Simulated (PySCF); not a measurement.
## Electronic structure of C$_{6}$H$_{11}$NSi (SMILES N#C[C@H]1CCCC[SiH2]1) in real space

```yaml
atoms:
  - { symbol: N, position_ang: [2.1335, -0.0775, 2.4290] }
  - { symbol: C, position_ang: [1.9103, -0.0313, 1.2921] }
  - { symbol: C, position_ang: [1.5613, 0.0290, -0.1157] }
  - { symbol: C, position_ang: [0.9627, -1.3047, -0.6175] }
  - { symbol: C, position_ang: [-0.3497, -1.6941, 0.0610] }
  - { symbol: C, position_ang: [-1.5204, -0.7510, -0.2180] }
  - { symbol: C, position_ang: [-1.3149, 0.6748, 0.3098] }
  - { symbol: Si, position_ang: [0.2658, 1.4180, -0.3819] }
  - { symbol: H, position_ang: [2.4746, 0.2737, -0.6834] }
  - { symbol: H, position_ang: [0.8056, -1.2163, -1.7066] }
  - { symbol: H, position_ang: [1.7042, -2.1073, -0.4747] }
  - { symbol: H, position_ang: [-0.1840, -1.7639, 1.1510] }
  - { symbol: H, position_ang: [-0.6221, -2.7088, -0.2702] }
  - { symbol: H, position_ang: [-1.7018, -0.7179, -1.3078] }
  - { symbol: H, position_ang: [-2.4351, -1.1786, 0.2251] }
  - { symbol: H, position_ang: [-1.2257, 0.6651, 1.4106] }
  - { symbol: H, position_ang: [-2.1814, 1.3132, 0.0724] }
  - { symbol: H, position_ang: [0.1657, 1.6315, -1.8602] }
  - { symbol: H, position_ang: [0.6875, 2.6828, 0.2866] }
```

Geometry: PBE0-D3(BJ)/def2-SVP.

Level of theory: B3LYP/def2-SVPD, SCF density, gas phase in PySCF 2.14.0.

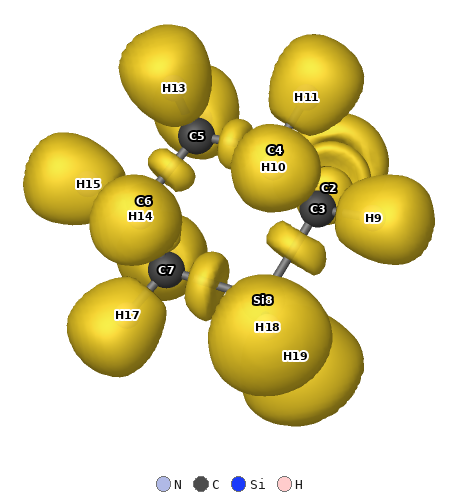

Figure 1. Isosurface of the electron localisation function at 0.8 (yellow), seen at an oblique angle. Core shells and regions of very low density are left out.

Q: What do the ELF domains correspond to?

A: The ELF exceeds this value in five regions between bonded C–C atoms (shared pairs), one region between bonded C–N atoms (shared pairs), two regions between bonded C–Si atoms (shared pairs), eleven regions around hydrogen nuclei and one lobe on N, pointing away from the bonds (lone pairs).


C–N (1.16 Å): the ELF peaks at about 0.85 between the atoms; a multiple bond. C–C (1.45 Å): the ELF peaks at about 0.95 between the atoms (a covalent bond).

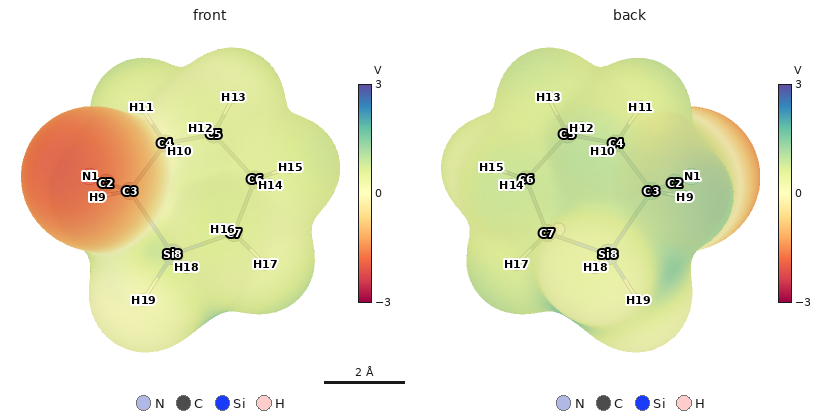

Figure 2. The molecular electrostatic potential painted on the density surface at 0.002 e/bohr³, seen from the front and from behind; red is negative and blue positive.

Q: Where is the surface potential most negative and most positive?

A: The most negative region (about −2.0 V) lies over N1, the most positive (about +1.3 V) over Si8. N1 is a likely acceptor of a hydrogen bond.

Q: How polar is the molecule by this calculation?

A: Its dipole moment is 4.09 D.

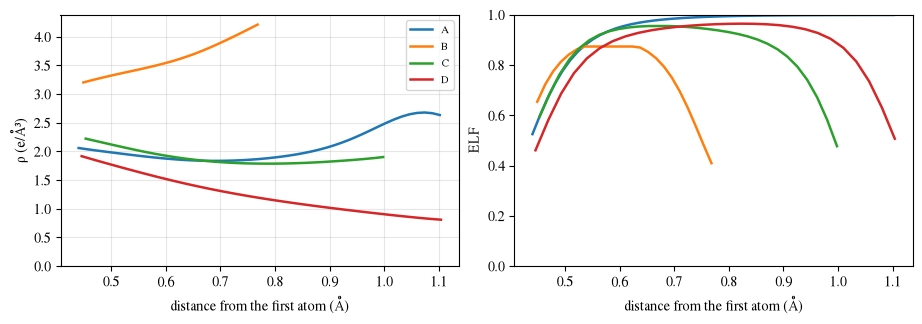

Figure 3. Electron density and ELF along straight lines between neighbouring atoms. The curves leave out the atomic cores.

Q: Which curve belongs to which contact (C–C, C–H, C–N and C–Si)? The first atom named is at distance zero.

A: Curve A: C–H (1.10 Å): ρ at the midpoint is about 1.9 e/Å³; the ELF climbs to about 1 towards the hydrogen, as it does in any bond to H; an ordinary covalent bond to hydrogen. Curve B: C–N (1.16 Å): ρ is about 3.5 e/Å³ halfway; the ELF peaks at about 0.85 between the atoms: a short, multiple covalent bond. Curve C: C–C (1.45 Å): ρ is about 1.8 e/Å³ halfway; the ELF peaks at about 0.95 between the atoms: localised, covalent bonding. Curve D: C–Si (1.88 Å): the density is about 0.97 e/Å³ at the midpoint; the ELF peaks at about 0.95 between the atoms: a covalent bond.

Cost: the TDDFT B3LYP/def2-SVPD run behind this (19 atoms in its input) needed 48 s (wall time) on one thread of Intel Xeon 6975P-C, with a peak memory of 1 GiB. The host was shared with other jobs, which can slow a run.
